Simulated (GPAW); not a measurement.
# SbBr3 monolayer: work function by functional and basis, part 2 of 2

Aim: the work function of both faces of SbBr3 monolayer, and its spread over functionals and bases. Where a layer proves gapped, the work function hangs on where the smearing puts the Fermi level, and the band edges take its place.

GPAW 26.7.0; GPAW, PAW setups; layer in a repeated cell with vacuum, relaxation of atoms and in-plane cell (the session's first sound run).

So far, upper work function (eV): step 3 (plane waves, PBE) 5.37; step 4 (GPAW, PAW setups) 5.57; step 5 (RPBE) 5.23; step 6 (revPBE) 5.23.

### Step 7. Self-consistent run: xc = "LDA"

Level of this step: GPAW, PAW setups; slab in vacuum (GPAW).

The same geometry under LDA, to see how far the functional moves the levels against the vacuum.

run.py reads:

```python
import json
import numpy as np
from ase import Atoms
from gpaw import GPAW, PW

slab = Atoms(
    ['Br', 'Br', 'Br', 'Sb', 'Sb', 'Br', 'Br', 'Br'],
    positions=[
        [4.62230, 0.00000, 8.00000],
        [-2.31115, 4.00303, 8.00000],
        [1.29112, 2.23627, 8.00000],
        [0.00000, 4.15953, 9.65333],
        [3.60226, 2.07977, 9.65333],
        [2.58222, 0.00000, 11.30667],
        [-1.29111, 2.23627, 11.30667],
        [2.31115, 4.00303, 11.30667]],
    cell=[[7.20452, 0.0, 0.0], [-3.60226, 6.23929, 0.0], [0.0, 0.0, 19.3067]],
    pbc=[True, True, False])

slab.calc = GPAW(mode=PW(400), xc='LDA', kpts={'size': (6, 6, 1), 'gamma': True},
                 occupations={'name': 'fermi-dirac', 'width': 0.05}, nbands='160%',
                 convergence={'density': 1e-05}, maxiter=200,
                 poissonsolver={'dipolelayer': 'xy'},
                 symmetry={'tolerance': 1e-3}, txt='slab.txt')
result = {}
energy = slab.get_potential_energy()
fermi = slab.calc.get_fermi_level()
v = slab.calc.get_electrostatic_potential().mean((0, 1)) - fermi
n = slab.calc.get_pseudo_density().mean((0, 1))
L = slab.cell[2, 2]
z = np.arange(len(v)) * L / len(v)
low, high = slab.positions[:, 2].min(), slab.positions[:, 2].max()
below, above = np.interp([low - 5.8, high + 5.8], z, v)
slopes = [np.interp(x, z, np.gradient(v, z)) for x in (low - 5.8, high + 5.8)]
eps = np.array([[slab.calc.get_eigenvalues(k, s) for k in range(len(slab.calc.get_ibz_k_points()))]
                for s in range(slab.calc.get_number_of_spins())]) - fermi
top, bottom = eps[eps < 0].max(), eps[eps > 0].min()
dipole = slab.get_dipole_moment()[2]
print(f'energy {energy:.4f} eV, Fermi level {fermi:.4f} eV, dipole {dipole:.5f} e A')
print(f'potential 5.8 A off the faces, from the Fermi level: lower {below:.4f} eV, upper {above:.4f} eV')
print(f'slope of the potential there: lower {slopes[0]:.5f}, upper {slopes[1]:.5f} eV/A')
print(f'nearest levels on the mesh: {top:.4f} and {bottom:.4f} eV')
print('magnetic moment', round(slab.get_magnetic_moment(), 3))
result.update(energy=energy, fermi=fermi, dipole=dipole, below=below, above=above, slopes=slopes, edges=[top, bottom],
              z=z.tolist(), v=v.tolist(), n=n.tolist(), positions=slab.positions.tolist(),
              forces=slab.get_forces(apply_constraint=False).tolist(), moments=slab.get_magnetic_moments().tolist())
json.dump(result, open('result.json', 'w'))
```

Started as:

```bash
$ OMP_NUM_THREADS=1 OPENBLAS_NUM_THREADS=1 python run.py
```

The log of the run:

```text
energy -26.6494 eV, Fermi level -3.1766 eV, dipole -0.00102 e A
potential 5.8 A off the faces, from the Fermi level: lower 5.6859 eV, upper 5.6899 eV
slope of the potential there: lower -0.00000, upper 0.00000 eV/A
nearest levels on the mesh: -1.3799 and 1.0262 eV
magnetic moment 0.0
```

It took 2.6 min on 1 thread of Arm Neoverse V1, shared host; peak memory 0.46 GiB.

Numbers from this step:

- dipole along the normal: -0.001022 e·Å
- levels nearest the Fermi level on the mesh: -1.380, 1.026 eV from the Fermi level
- upper work function: 5.690 eV
- lower work function: 5.686 eV
- upper ionisation energy: 7.070 eV

Table of electrostatic potential energy of an electron (without an applied field's), less the Fermi level, planar mean by z:

```tsv
z (Å)	electrostatic potential energy of an electron (without an applied field's), less the Fermi level, planar mean (eV)
0	5.69
2	5.69
4	5.69
6	5.62
8	-8.77
10	-4.40
12	1.63
14	5.68
16	5.69
18	5.69
```

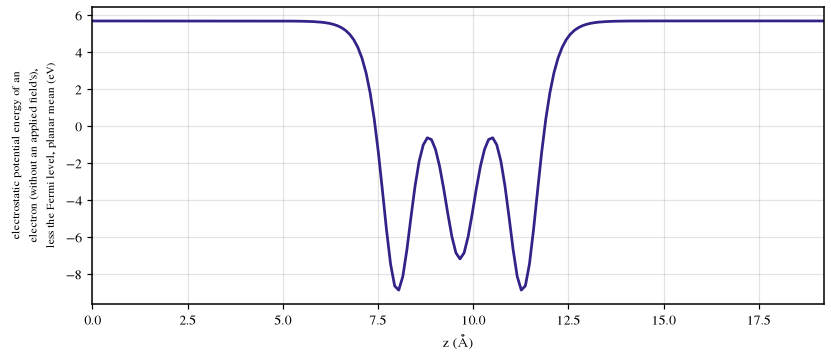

Electrostatic potential energy of an electron (without an applied field's), less the Fermi level, planar mean against z.

The highest filled level lies 1.38 eV under the Fermi level, so the ionisation energy from the upper face is 5.690 + 1.38 = 7.070 eV, against 6.816 eV in the base run.

### Step 8. Self-consistent run: xc = "vdW-DF2"

The same geometry under vdW-DF2, to see how far the functional moves the levels against the vacuum (the van der Waals functionals take revPBE setups).

run.py, as its differences from that of step 7:

```diff
@@ -19,3 +19,3 @@
 
-slab.calc = GPAW(mode=PW(400), xc='LDA', kpts={'size': (6, 6, 1), 'gamma': True},
+slab.calc = GPAW(mode=PW(400), xc='vdW-DF2', kpts={'size': (6, 6, 1), 'gamma': True},
                  occupations={'name': 'fermi-dirac', 'width': 0.05}, nbands='160%',
```

The log of the run:

```text
energy -635.4699 eV, Fermi level -3.1198 eV, dipole -0.00102 e A
potential 5.8 A off the faces, from the Fermi level: lower 5.7294 eV, upper 5.7335 eV
slope of the potential there: lower -0.00001, upper 0.00001 eV/A
nearest levels on the mesh: -1.4534 and 1.0475 eV
magnetic moment 0.0
```

The job ended after 2.8 min (1 thread; peak memory 0.99 GiB).

Numbers from this step:

```
dipole along the normal                    : -0.001020 e·Å
levels nearest the Fermi level on the mesh : -1.453, 1.048 eV from the Fermi level
upper work function                        : 5.733 eV
lower work function                        : 5.729 eV
upper ionisation energy                    : 7.187 eV
```

Table of electrostatic potential energy of an electron (without an applied field's), less the Fermi level, planar mean by z:

```tsv
z (Å)	electrostatic potential energy of an electron (without an applied field's), less the Fermi level, planar mean (eV)
0	5.73
1	5.73
2	5.73
3	5.73
4	5.73
5	5.73
6	5.65
7	4.03
8	-9.03
9	-1.63
10	-4.85
11	-6.19
12	1.51
13	5.53
14	5.72
15	5.73
16	5.73
17	5.73
18	5.73
19	5.73
```

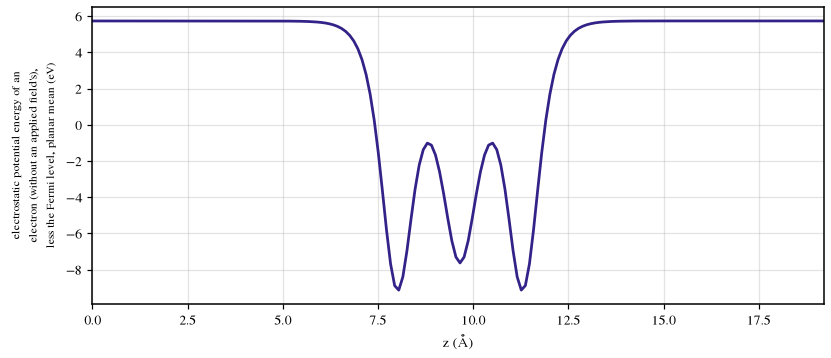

Electrostatic potential energy of an electron (without an applied field's), less the Fermi level, planar mean, plotted against z.

The highest filled level lies 1.45 eV under the Fermi level, so the ionisation energy from the upper face is 5.733 + 1.45 = 7.187 eV, against 6.816 eV in the base run.

### Step 9. Real-space grid: mode = "fd"

A real-space grid is a second complete basis, so it checks the plane-wave result.

run.py, as its differences from that of step 8:

```diff
@@ -3,3 +3,3 @@
 from ase import Atoms
-from gpaw import GPAW, PW
+from gpaw import GPAW
 
@@ -19,3 +19,3 @@
 
-slab.calc = GPAW(mode=PW(400), xc='vdW-DF2', kpts={'size': (6, 6, 1), 'gamma': True},
+slab.calc = GPAW(mode='fd', h=0.18, xc='PBE', kpts={'size': (6, 6, 1), 'gamma': True},
                  occupations={'name': 'fermi-dirac', 'width': 0.05}, nbands='160%',
```

The log of the run:

```text
energy -23.5863 eV, Fermi level -5.3754 eV, dipole -0.00093 e A
potential 5.8 A off the faces, from the Fermi level: lower 5.3734 eV, upper 5.3774 eV
slope of the potential there: lower -0.00000, upper 0.00000 eV/A
nearest levels on the mesh: -1.4368 and 1.0572 eV
magnetic moment 0.0
```

Run time: 12 min. Hardware: 1 thread; peak memory 2 GiB.

This step gave:

```
dipole along the normal                    : -9.29e-4 e·Å
levels nearest the Fermi level on the mesh : -1.437, 1.057 eV from the Fermi level
upper work function                        : 5.377 eV
lower work function                        : 5.373 eV
upper ionisation energy                    : 6.814 eV
```

Electrostatic potential energy of an electron (without an applied field's), less the Fermi level, planar mean against z:

```tsv
z (Å)	electrostatic potential energy of an electron (without an applied field's), less the Fermi level, planar mean (eV)
0	5.38
1	5.37
2	5.37
3	5.37
4	5.37
5	5.37
6	5.31
7	3.79
8	-9.18
9	-1.63
10	-4.82
11	-6.27
12	1.31
13	5.20
14	5.37
15	5.38
16	5.38
17	5.38
18	5.38
19	5.38
```

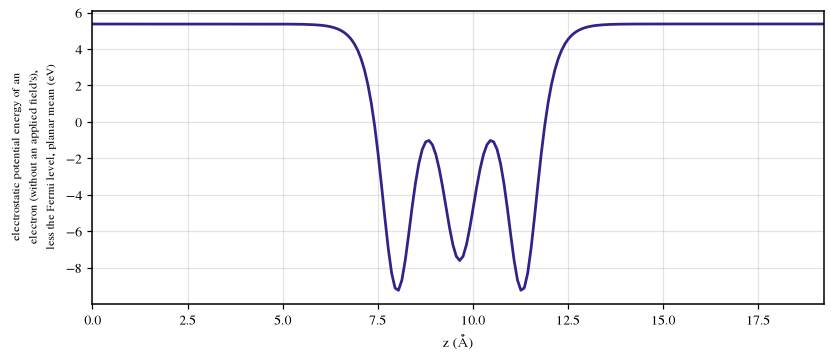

Electrostatic potential energy of an electron (without an applied field's), less the Fermi level, planar mean, plotted against z.

The highest filled level lies 1.44 eV under the Fermi level, so the ionisation energy from the upper face is 5.377 + 1.44 = 6.814 eV, against 6.816 eV in the base run.

### Step 10. Atomic orbitals: mode = "lcao"

Atom-centred orbitals end a few angstrom from the surface, which tests how much the density's tail matters.

run.py, as its differences from that of step 9:

```diff
@@ -19,4 +19,4 @@
 
-slab.calc = GPAW(mode='fd', h=0.18, xc='PBE', kpts={'size': (6, 6, 1), 'gamma': True},
-                 occupations={'name': 'fermi-dirac', 'width': 0.05}, nbands='160%',
+slab.calc = GPAW(mode='lcao', basis='dzp', h=0.18, xc='PBE', kpts={'size': (6, 6, 1), 'gamma': True},
+                 occupations={'name': 'fermi-dirac', 'width': 0.05}, nbands='120%',
                  convergence={'density': 1e-05}, maxiter=200,
```

The log of the run:

```text
energy -20.6188 eV, Fermi level -5.0896 eV, dipole -0.00093 e A
potential 5.8 A off the faces, from the Fermi level: lower 5.0875 eV, upper 5.0916 eV
slope of the potential there: lower 0.00000, upper 0.00000 eV/A
nearest levels on the mesh: -1.4551 and 1.0553 eV
magnetic moment 0.0
```

Run time: 26 s. Hardware: 1 thread; peak memory 0.58 GiB.

Numbers from this step:

- levels nearest the Fermi level on the mesh: -1.455, 1.055 eV from the Fermi level
- upper work function: 5.092 eV
- lower work function: 5.088 eV
- upper ionisation energy: 6.547 eV

Table of electrostatic potential energy of an electron (without an applied field's), less the Fermi level, planar mean by z:

```tsv
z (Å)	electrostatic potential energy of an electron (without an applied field's), less the Fermi level, planar mean (eV)
0	5.09
1	5.09
2	5.09
3	5.09
4	5.09
5	5.09
6	5.07
7	3.69
8	-9.26
9	-1.83
10	-5.04
11	-6.39
12	1.23
13	5.00
14	5.09
15	5.09
16	5.09
17	5.09
18	5.09
19	5.09
```

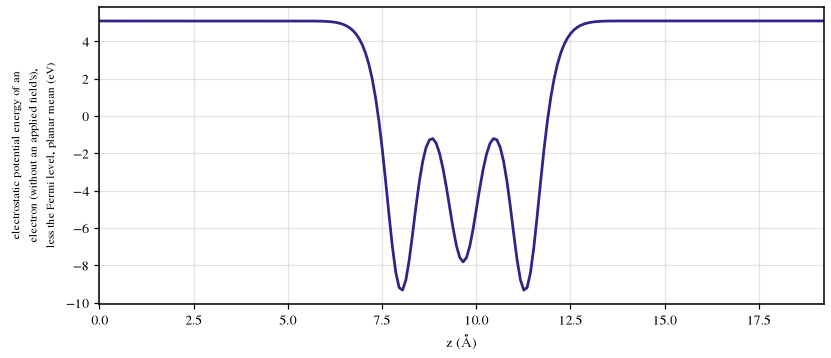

Electrostatic potential energy of an electron (without an applied field's), less the Fermi level, planar mean, plotted against z.

The highest filled level lies 1.46 eV under the Fermi level, so the ionisation energy from the upper face is 5.092 + 1.46 = 6.547 eV, against 6.816 eV in the base run.

### Step 11. All levels side by side

Times are for 1 thread of Arm Neoverse V1, shared host. The runs compared:

```tsv
no.	run	upper ionisation energy (eV)	time	memory (GiB)
1	pw	6.816	2.6 min	0.46
2	optPBE vdW	7.023	2.8 min	0.99
3	RPBE	6.729	2.7 min	0.46
4	revPBE	6.725	2.6 min	0.46
5	LDA	7.070	2.6 min	0.46
6	vdW DF2	7.187	2.8 min	0.99
7	fd	6.814	12 min	2.0
8	lcao	6.547	26 s	0.58
```

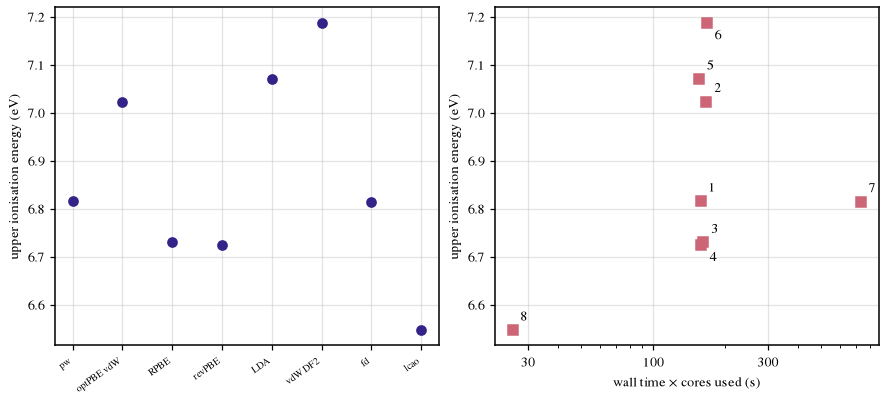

The series as plots; the last panel sets the first result against cost, with the runs numbered as in the table.

### Step 12. Side by side

Results and costs are gathered.

This step: comparison of work functions, dipole and cost (GPAW 26.7.0).

Ladder, by row:

```tsv
step	code	work function, upper (eV)	work function, lower (eV)	dipole (e Å)	wall time (s)	peak memory (GiB)	threads
pw	GPAW	5.369	5.365	-0.00102	157.7	0.46	1
optPBE-vdW	GPAW	5.566	5.562	-0.001019	166.6	0.99	1
RPBE	GPAW	5.229	5.225	-0.001019	161.9	0.46	1
revPBE	GPAW	5.227	5.223	-0.00102	158.9	0.46	1
LDA	GPAW	5.69	5.686	-0.001022	155.8	0.46	1
vdW-DF2	GPAW	5.733	5.729	-0.00102	167.1	0.99	1
fd	GPAW	5.377	5.373	-9.29e-4	735.8	1.97	1
lcao	GPAW	5.092	5.088	-9.29e-4	25.97	0.58	1
```

### Step 13. Results

- work function, both faces (Fermi level placed in the gap by the smearing): 5.37 eV
- ionisation energy from the upper face (highest filled level on the mesh): 6.82 eV
- electron affinity from the upper face (lowest empty Kohn-Sham level on the mesh): 4.32 eV
- dipole along the normal: -0.00102 e Å

With plane waves and PBE the ionisation energy from the upper face is 6.82 eV and the Kohn-Sham electron affinity 4.32 eV. The levels nearest the Fermi level on the mesh lie 2.50 eV apart, so the slab is gapped there: the smearing puts the Fermi level inside the gap, and from either face the ionisation energy is the work function plus 1.4 eV. Both are Kohn-Sham levels on the mesh, and semilocal gaps are too small, so the affinity tends to come out too large and the ionisation energy too small. Work functions of a gapped slab move with the place of the Fermi level in the gap; over the runs without a planted fault the highest filled level on the mesh lies 6.55 (lcao) to 7.19 eV (vdW-DF2) under the upper vacuum level. The starting lattice was a guess from atomic radii; the relaxation moved it by 12 %. With elements this heavy, spin-orbit coupling can move band edges by tenths of an eV. The small printed dipole stands for a step of 4.1 meV from the lower to the upper face, and the probes find 4.1 meV; values this small are near the numerical noise of both. The layer's cell and atoms come from the relaxation; spin-orbit coupling and temperature are left out.

[Logs are printed without paths, hosts, clocks, repeated set-up lines and the standing remarks that a program may print on its own settings, such as how far it seeks lower states.]

[Hosts, paths, dates, database ids (printed as entryN), source tags and the programs' standing remarks are cut or masked in the printed files.]
